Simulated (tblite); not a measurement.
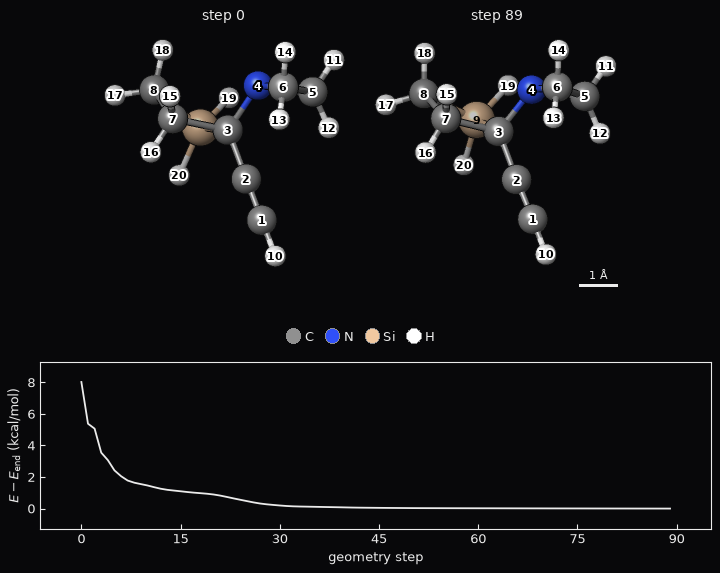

First and last geometry of a relaxation of C$_{7}$H$_{11}$NSi, with the history of the run. A ball-and-stick model, seen at a tilt.

These are results of GFN2-xTB geometry optimisation, gas phase in tblite 0.8.0, not measurements. 

Q: What do the curves and the structures tell?

A: It converged. Over 89 geometry steps the energy falls by 8.03 kcal/mol. H20 moves most after the best rigid fit: 0.50 Å. By element the largest moves are H 0.50 Å, Si 0.22 Å, C 0.16 Å, N 0.13 Å. Near-neighbour distances that change, for instance: C3–C7 1.600 → 1.548 Å, N4–C5 1.475 → 1.435 Å, C5–C6 1.520 → 1.480 Å, Si9–H19 1.495 → 1.457 Å. Bond angles that change, for instance: N4–C3–Si9 113.7° → 104.3°, C2–C3–Si9 113.0° → 121.5°, C8–Si9–H19 114.5° → 119.1°. The run took 1.3 s on 1 thread of Arm Neoverse N1, with other jobs on the host.

```csv
step,"E − E(0), kcal/mol"
0,0.00
1,-2.64
2,-2.96
3,-4.48
4,-4.95
5,-5.60
6,-5.97
7,-6.25
8,-6.38
9,-6.47
10,-6.56
14,-6.88
18,-7.05
22,-7.29
27,-7.70
31,-7.86
35,-7.91
39,-7.94
43,-7.97
47,-7.99
52,-8.00
56,-8.00
60,-8.01
64,-8.01
68,-8.01
72,-8.02
77,-8.02
81,-8.02
85,-8.02
89,-8.03
```
